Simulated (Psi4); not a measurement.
## Single-point calculation, with input and output: C₃H₉Al (part 1 of 2)

- system: C₃H₉Al
- method: HF/def2-SVP, UHF (Psi4 1.11)

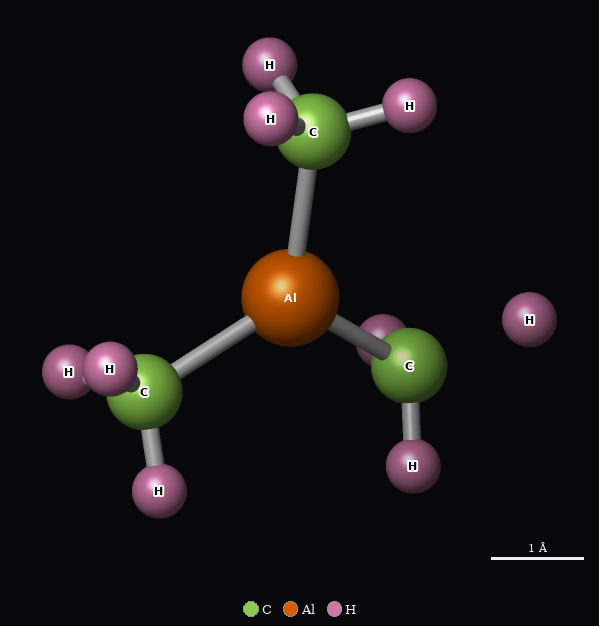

**Figure 1.** The structure (ball-and-stick view, seen at a tilt). Sticks mark near contacts. Bond lengths as drawn: Al–C 1.96 Å and C–H 1.09 to 1.10 Å.

**The input (calc.in)**
```
memory 1600 mb

molecule mol {
  0 1
  C
  Al 1 1.958652
  C 2 1.958645 1 119.96176
  C 2 1.958643 3 120.01177 1 -176.60172
  H 1 1.093676 2 112.69544 4 -153.44733
  H 1 1.097278 5 106.50626 2 120.62136
  H 1 1.093723 5 108.20285 6 114.13577
  H 3 1.093733 2 112.64418 4 152.49232
  H 3 1.093662 8 108.2057 2 125.27586
  H 3 1.097278 9 106.51537 8 -114.13194
  H 4 1.4218 2 112.65881 3 -152.83431
  H 4 1.097285 11 106.48367 2 120.5799
  H 4 1.093675 12 106.50305 11 -115.30771
  symmetry c1
}

set reference uhf
set guess_mix true

set reference uhf
set stability_analysis follow
set max_attempts 5
energy("scf/def2-SVP")
set stability_analysis none
set guess read
set guess_mix false

energy("hf/def2-SVP")
```

Launched with:
```bash
psi4 calc.in calc.out -n 1
```

**Output**
```
Psi4 1.11 release

   => Loading Basis Set <=

    Name: DEF2-SVP
    Role: ORBITAL
    Keyword: BASIS

         ---------------------------------------------------------
                                   SCF
                              UHF Reference
                        1 Threads,   1525 MiB Core
         ---------------------------------------------------------

  ==> Geometry <==

    Molecular point group: c1
    Full point group: C1

    Geometry (in Angstrom), charge = 0, multiplicity = 1:

       Center              X                  Y                   Z               Mass
    ------------   -----------------  -----------------  -----------------  -----------------
         C           -0.022618770744    -0.002838434925    -1.955651939428    12.000000000000
         AL          -0.022618770744    -0.002838434925     0.003000060572    26.981538530000
         C           -0.022618770744    -1.699727997540     0.981190250828    12.000000000000
         C            0.077915993815     1.691454121779     0.980521362059    12.000000000000
         H           -0.526328301041    -0.877103991025    -2.377627814901     1.007825032230
         H            1.008648645202    -0.026442017942    -2.329750050837     1.007825032230
         H           -0.485033672351     0.894330800001    -2.376947350515     1.007825032230
         H           -0.541088231368    -2.497094105821     0.441145268393     1.007825032230
         H           -0.469718220327    -1.613806576299     1.975582608904     1.007825032230
         H            1.008078449097    -2.044877373761     1.131370670294     1.007825032230
         H           -0.526566093753     2.767642559284     0.274876201381     1.007825032230
         H            1.127311890181     1.971696461454     1.136299585727     1.007825032230
         H           -0.378850419114     1.633957335252     1.972581626954     1.007825032230

  Running in c1 symmetry.

  Rotational constants: A =      0.16639  B =      0.16370  C =      0.08659 [cm^-1]
  Rotational constants: A =   4988.27698  B =   4907.58859  C =   2595.91122 [MHz]
  Nuclear repulsion =  150.087530211020919

  Charge       = 0
  Multiplicity = 1
  Electrons    = 40
  Nalpha       = 20
  Nbeta        = 20

  ==> Algorithm <==

  SCF Algorithm Type is DF.
  DIIS enabled.
  MOM disabled.
  Fractional occupation disabled.
  Guess Type is SAD.
  Energy threshold   = 1.00e-06
  Density threshold  = 1.00e-06
  Integral threshold = 1.00e-12

  ==> Primary Basis <==

  Basis Set: DEF2-SVP
    Blend: DEF2-SVP
    Number of shells: 53
    Number of basis functions: 105
    Number of Cartesian functions: 109
    Spherical Harmonics?: true
    Max angular momentum: 2

   => Loading Basis Set <=

    Name: (DEF2-SVP AUX)
    Role: JKFIT
    Keyword: DF_BASIS_SCF

  ==> Integral Setup <==

  DFHelper Memory: AOs need 0.045 GiB; user supplied 1.118 GiB.
  SCF_SUBTYPE=INCORE selected. In-core MEM_DF algorithm will be used.
  Using in-core AOs.

  ==> MemDFJK: Density-Fitted J/K Matrices <==

    J tasked:                   Yes
    K tasked:                   Yes
    wK tasked:                   No
    Memory [MiB]:              1144
    Algorithm:                 Core
    Schwarz Cutoff:           1E-12
    Mask sparsity (%):       2.6848
    Fitting Condition:        1E-10

   => Auxiliary Basis Set <=

  Basis Set: (DEF2-SVP AUX)
    Blend: DEF2-UNIVERSAL-JKFIT
    Number of shells: 167
    Number of basis functions: 515
    Number of Cartesian functions: 602
    Spherical Harmonics?: true
    Max angular momentum: 4

  Minimum eigenvalue in the overlap matrix is 1.3960945319E-02.
  Reciprocal condition number of the overlap matrix is 2.5357406073E-03.
    Using symmetric orthogonalization.

  ==> Pre-Iterations <==

  SCF Guess: Superposition of Atomic Densities via on-the-fly atomic UHF (no occupation information).

   -------------------------
    Irrep   Nso     Nmo
   -------------------------
     A        105     105
   -------------------------
    Total     105     105
   -------------------------

  ==> Iterations <==

                           Total Energy        Delta E     RMS |[F,P]|

   @DF-UHF iter SAD:  -359.30922806276385   -3.59309e+02   0.00000e+00
  Mixing beta HOMO/LUMO orbitals (20,21)
   @DF-UHF iter   1:  -360.36696144258258   -1.05773e+00   5.46570e-03 DIIS/ADIIS
   @DF-UHF iter   2:  -360.21147438731231    1.55487e-01   4.44648e-03 DIIS/ADIIS
   @DF-UHF iter   3:  -360.48986572673107   -2.78391e-01   2.86510e-03 DIIS/ADIIS
   @DF-UHF iter   4:  -360.55243831771043   -6.25726e-02   6.98759e-04 DIIS/ADIIS
   @DF-UHF iter   5:  -360.56924672192940   -1.68084e-02   3.16401e-04 DIIS/ADIIS
   @DF-UHF iter   6:  -360.57251376228061   -3.26704e-03   1.39289e-04 DIIS/ADIIS
   @DF-UHF iter   7:  -360.57316127784793   -6.47516e-04   4.78641e-05 DIIS
   @DF-UHF iter   8:  -360.57319978438551   -3.85065e-05   1.78250e-05 DIIS
   @DF-UHF iter   9:  -360.57320715936760   -7.37498e-06   1.01832e-05 DIIS
   @DF-UHF iter  10:  -360.57321106245911   -3.90309e-06   6.42066e-06 DIIS
   @DF-UHF iter  11:  -360.57321326195631   -2.19950e-06   3.89591e-06 DIIS
   @DF-UHF iter  12:  -360.57321427084571   -1.00889e-06   1.81947e-06 DIIS
   @DF-UHF iter  13:  -360.57321446373271   -1.92887e-07   6.94680e-07 DIIS
  Energy and wave function converged.

    Wavefunction stable under totally symmetric rotations.
    Lowest totally symmetric eigenvalue: 0.108354
    Lowest UHF->UHF stability eigenvalues:
       A 0.108354

    Stability analysis over.

  ==> Post-Iterations <==

   @Spin Contamination Metric:   2.377269581E-08
   @S^2 Expected:                0.000000000E+00
   @S^2 Observed:                2.377269581E-08
   @S   Expected:                0.000000000E+00
   @S   Observed:                0.000000000E+00

    Orbital Energies [Eh]
    ---------------------

    Alpha Occupied:

       1A    -58.417435     2A    -11.221920     3A    -11.191126
       4A    -11.188091     5A     -4.854608     6A     -3.174019
       7A     -3.170097     8A     -3.169954     9A     -0.909953
      10A     -0.895816    11A     -0.877330    12A     -0.543110
      13A     -0.540652    14A     -0.533062    15A     -0.527683
      16A     -0.525878    17A     -0.513994    18A     -0.468325
      19A     -0.393957    20A     -0.390034

    Alpha Virtual:

      21A      0.089839    22A      0.113084    23A      0.177741
      24A      0.196423    25A      0.215447    26A      0.237432
      27A      0.251587    28A      0.273708    29A      0.277400
      30A      0.293213    31A      0.296918    32A      0.307022
      33A      0.312464    34A      0.351251    35A      0.529974
      36A      0.544103    37A      0.549540    38A      0.566507
      39A      0.572696    40A      0.673013    41A      0.694058
      42A      0.701517    43A      0.736406    44A      0.745879
      45A      0.774550    46A      0.791803    47A      0.807972
      48A      0.810617    49A      0.856445    50A      0.876394
      51A      0.894110    52A      0.898807    53A      0.921905
      54A      0.941772    55A      0.948476    56A      0.954223
      57A      0.956660    58A      0.982314    59A      1.078189
      60A      1.104996    61A      1.110925    62A      1.125768
      63A      1.146311    64A      1.437471    65A      1.500088
      66A      1.505626    67A      1.524431    68A      1.599510
      69A      1.615151    70A      1.761022    71A      1.810978
      72A      1.827889    73A      1.830263    74A      1.995088
      75A      2.024479    76A      2.039092    77A      2.049093
      78A      2.063269    79A      2.065200    80A      2.098407
      81A      2.172511    82A      2.204567    83A      2.238375
      84A      2.256268    85A      2.264712    86A      2.292746
      87A      2.313073    88A      2.459366    89A      2.583501
      90A      2.585633    91A      2.616213    92A      2.728519
      93A      2.752291    94A      2.759117    95A      2.767350
      96A      2.782826    97A      2.801666    98A      3.034544
      99A      3.048095   100A      3.165763   101A      3.290893
     102A      3.300208   103A      3.305743   104A      3.313851
     105A      3.328203

    Beta Occupied:

       1A    -58.417435     2A    -11.221913     3A    -11.191120
       4A    -11.188096     5A     -4.854609     6A     -3.174020
       7A     -3.170097     8A     -3.169955     9A     -0.909949
      10A     -0.895817    11A     -0.877315    12A     -0.543107
      13A     -0.540652    14A     -0.533061    15A     -0.527682
      16A     -0.525879    17A     -0.513993    18A     -0.468324
      19A     -0.393960    20A     -0.390023

    Beta Virtual:

      21A      0.089837    22A      0.113085    23A      0.177739
      24A      0.196425    25A      0.215449    26A      0.237433
      27A      0.251587    28A      0.273708    29A      0.277401
      30A      0.293215    31A      0.296916    32A      0.307025
      33A      0.312465    34A      0.351251    35A      0.529974
      36A      0.544101    37A      0.549540    38A      0.566507
      39A      0.572694    40A      0.673008    41A      0.694057
      42A      0.701516    43A      0.736401    44A      0.745878
      45A      0.774551    46A      0.791802    47A      0.807972
      48A      0.810616    49A      0.856448    50A      0.876404
      51A      0.894112    52A      0.898810    53A      0.921905
      54A      0.941772    55A      0.948481    56A      0.954227
      57A      0.956658    58A      0.982315    59A      1.078186
      60A      1.104998    61A      1.110929    62A      1.125766
      63A      1.146311    64A      1.437471    65A      1.500089
      66A      1.505625    67A      1.524433    68A      1.599510
      69A      1.615150    70A      1.761013    71A      1.810977
      72A      1.827887    73A      1.830265    74A      1.995082
      75A      2.024475    76A      2.039092    77A      2.049092
      78A      2.063270    79A      2.065199    80A      2.098409
      81A      2.172510    82A      2.204568    83A      2.238377
      84A      2.256271    85A      2.264712    86A      2.292746
      87A      2.313073    88A      2.459370    89A      2.583501
      90A      2.585639    91A      2.616215    92A      2.728523
      93A      2.752293    94A      2.759119    95A      2.767350
      96A      2.782826    97A      2.801667    98A      3.034544
      99A      3.048095   100A      3.165767   101A      3.290893
     102A      3.300208   103A      3.305747   104A      3.313851
     105A      3.328203

    Final Occupation by Irrep:
              A
    DOCC [    20 ]
    SOCC [     0 ]
    NA   [    20 ]
    NB   [    20 ]

  @DF-UHF Final Energy:  -360.57321446373271

   => Energetics <=

    Nuclear Repulsion Energy =            150.0875302110209191
    One-Electron Energy =                -794.3073258421059109
    Two-Electron Energy =                 283.6465811673522239
    Total Energy =                       -360.5732144637327110

  UHF NO Occupations:
  HONO-2 :   18  A 2.0000000
  HONO-1 :   19  A 2.0000000
  HONO-0 :   20  A 2.0000000
  LUNO+0 :   21  A 0.0000000
  LUNO+1 :   22  A 0.0000000
  LUNO+2 :   23  A 0.0000000
  LUNO+3 :   24  A 0.0000000

Computation Completed

Properties will be evaluated at   0.000000,   0.000000,   0.000000 [a0]

Properties computed using the SCF density matrix

 Multipole Moments:

 ------------------------------------------------------------------------------------
     Multipole            Electronic (a.u.)      Nuclear  (a.u.)        Total (a.u.)
 ------------------------------------------------------------------------------------
```

The Psi4 run behind this (13 atoms in its input, one SCF iteration) took 14 s (wall time) on one thread of AMD EPYC 7R43 (Zen 3). The host was shared with other jobs, which can slow a run.
